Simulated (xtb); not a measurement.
# C3H5BO (SMILES BC1OC1=C): GFN2-xTB (ALPB woctanol, reference state bar1M)

We compute a geometry optimisation of C3H5BO. 

Program for the calculation: xtb 6.7.1.

4 further runs of the same task are left out: 1 that didn't finish, 3 set aside as unsound or not needed.

**1. The structure to begin with**

The species is C3H5BO (10 atoms), meant as a singlet with charge 0. As SMILES, `BC1OC1=C`. The run starts from this shape.

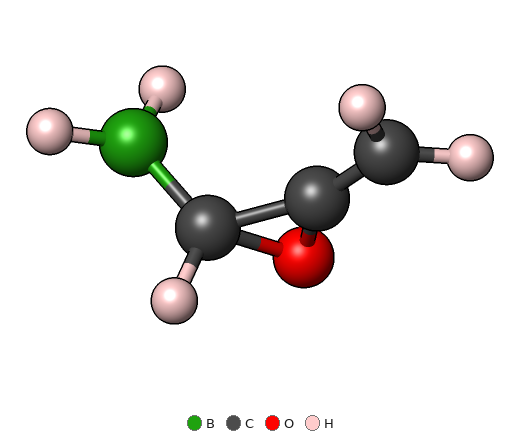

The structure, seen from a chosen angle (boron green, carbon dark grey, oxygen red, hydrogen pink).

**2. A geometry optimisation at GFN2-xTB (ALPB woctanol, reference state bar1M)**

.CHRG reads:

```
0
```

.UHF reads:

```
0
```

geo.gen reads:

```
10 C
 B C O H
   1  1     -1.54421800     -0.85308600     -0.38367900
   2  2     -0.07912800     -0.85032600      0.09535100
   3  3      0.99897200     -0.72254600     -0.88741900
   4  2      0.74522200      0.33813400     -0.13902900
   5  2      1.09500200      1.56732400      0.12397100
   6  4     -2.37752800     -1.16298600      0.37101100
   7  4     -1.79773800     -0.51587600     -1.47113900
   8  4      0.26899000     -1.49660000      1.04274000
   9  4      1.90974200      2.03665400     -0.39782900
  10  4      0.57896200      2.13690400      0.87386100
```

Command:

```console
$ xtb geo.gen -o vtight --alpb woctanol bar1M | tee geo.out
```

Log:

```text
* xtb version 6.7.1
[...]
      * Solvation model:               ALPB
        Solvent                        woctanol
[...]
        Solvent mass                       1.3023E+02 g/mol
[...]
          :  # basis functions                  25          :
[...]
          :  # electrons                        26          :
[...]
          :  Hamiltonian                  GFN2-xTB          :
[...]
          :  net charge                          0          :
          :  unpaired electrons                  0          :
[...]
   *** convergence criteria satisfied after 12 iterations ***
[...]
   *** GEOMETRY OPTIMIZATION CONVERGED AFTER 10 ITERATIONS ***
[...]
   *** convergence criteria satisfied after 3 iterations ***
[...]
         ::                     SUMMARY                     ::
         :::::::::::::::::::::::::::::::::::::::::::::::::::::
         :: total energy             -14.193746083362 Eh    ::
         :: total w/o Gsasa/hb       -14.192252915604 Eh    ::
         :: gradient norm              0.000043154241 Eh/a0 ::
         :: HOMO-LUMO gap              3.422830067474 eV    ::
         ::.................................................::
         :: SCC energy               -14.384966272243 Eh    ::
         :: -> isotropic ES            0.037695199057 Eh    ::
         :: -> anisotropic ES          0.003784878439 Eh    ::
         :: -> anisotropic XC          0.002049778102 Eh    ::
         :: -> dispersion             -0.004660939500 Eh    ::
         :: -> Gsolv                  -0.003333998082 Eh    ::
         ::    -> Gelec               -0.001840830324 Eh    ::
         ::    -> Gsasa               -0.005807972290 Eh    ::
         ::    -> Ghb                 -0.001228547285 Eh    ::
         ::    -> Gshift               0.005543351818 Eh    ::
[...]
        13        2.0000           -0.4018808             -10.9357 (HOMO)
        14                         -0.2760941              -7.5129 (LUMO)
[...]
     #   Z          covCN         q      C6AA      α(0)
     1   5 B        2.784     0.243    17.688     7.031
     2   6 C        3.648     0.007    20.793     6.552
     3   8 O        1.696    -0.312    19.198     5.916
     4   6 C        2.815     0.169    24.355     8.086
     5   6 C        2.833    -0.162    32.196     9.298
     6   1 H        0.940    -0.080     4.917     3.467
     7   1 H        0.940    -0.076     4.792     3.422
     8   1 H        0.925     0.052     2.290     2.366
     9   1 H        0.926     0.084     1.938     2.177
    10   1 H        0.926     0.075     2.028     2.227
[...]
molecular dipole:
                 x           y           z       tot (Debye)
 q only:       -0.368       0.387       0.578
   full:       -0.192       0.330       0.601       1.810
molecular quadrupole (traceless):
[...]
          | TOTAL ENERGY              -14.193746083362 Eh   |
          | GRADIENT NORM               0.000043154241 Eh/α |
          | HOMO-LUMO GAP               3.422830067474 eV   |
           -------------------------------------------------
[...]
```

Standard error:

```text
normal termination of xtb
```

It took 0.067 s on 1 thread of Intel Xeon Platinum 8488C (Sapphire Rapids), shared host.

Step by step:

| step | energy from the first frame kept (eV) |
| --- | --- |
| 0 | 0.0000 |
| 1 | -0.1345 |
| 2 | -0.1443 |
| 3 | -0.1476 |
| 4 | -0.1478 |
| 5 | -0.1480 |
| 6 | -0.1480 |
| 7 | -0.1481 |
| 8 | -0.1481 |
| 9 | -0.1481 |

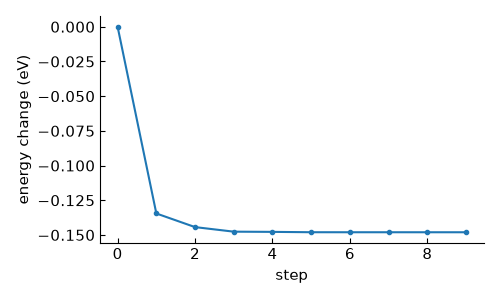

Energy along the run.

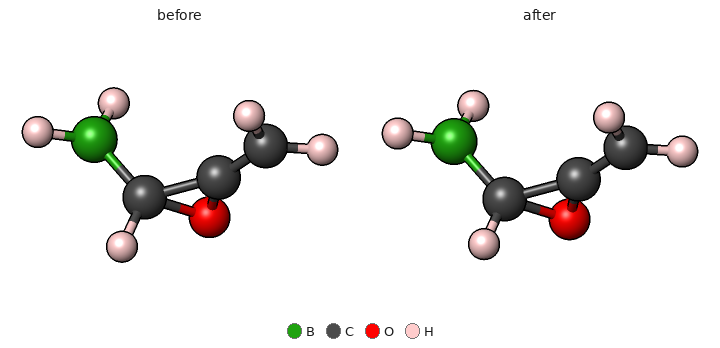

Before and after, at one scale.

After the run. Bond lengths: B1–C2 1.542 Å, C2–O3 1.469 Å, C2–C4 1.465 Å, O3–C4 1.328 Å, C4–C5 1.304 Å, B1–H6 1.167 Å, B1–H7 1.168 Å, C2–H8 1.089 Å, C5–H9 1.075 Å, C5–H10 1.073 Å. Some angles: B1–C2–O3 119.4°, B1–C2–C4 119.3°, O3–C2–C4 53.8°, C2–O3–C4 63.0°, C2–C4–O3 63.2°, C2–C4–C5 152.1°, O3–C4–C5 144.7°, B1–C2–H8 121.4°, O3–C2–H8 111.1°, C4–C2–H8 113.6°.

**3. What came out**

Level: GFN2-xTB (ALPB woctanol, reference state bar1M).

| quantity | value |
| --- | --- |
| total energy at the end | -14.19375 Eh |
| dipole moment | 1.81 D |
| HOMO energy | -10.94 eV |
| LUMO energy | -7.51 eV |
| HOMO–LUMO gap | 3.42 eV |
| dispersion energy | -12.24 kJ/mol |
| solvent term in the energy | -8.8 kJ/mol |
| mean polarisability (D4 model) | 50.5 bohr³ |

What this shows: At the final geometry: Bond lengths: B1–C2 1.542 Å, C2–O3 1.469 Å, C2–C4 1.465 Å, O3–C4 1.328 Å, C4–C5 1.304 Å, B1–H6 1.167 Å, B1–H7 1.168 Å, C2–H8 1.089 Å, C5–H9 1.075 Å, C5–H10 1.073 Å. Some angles: B1–C2–O3 119.4°, B1–C2–C4 119.3°, O3–C2–C4 53.8°, C2–O3–C4 63.0°, C2–C4–O3 63.2°, C2–C4–C5 152.1°, O3–C4–C5 144.7°, B1–C2–H8 121.4°, O3–C2–H8 111.1°, C4–C2–H8 113.6°. The optimisation took 10 steps and changed the energy by -0.148 eV. Mulliken charges run from -0.31 on O3 to +0.24 on B1.
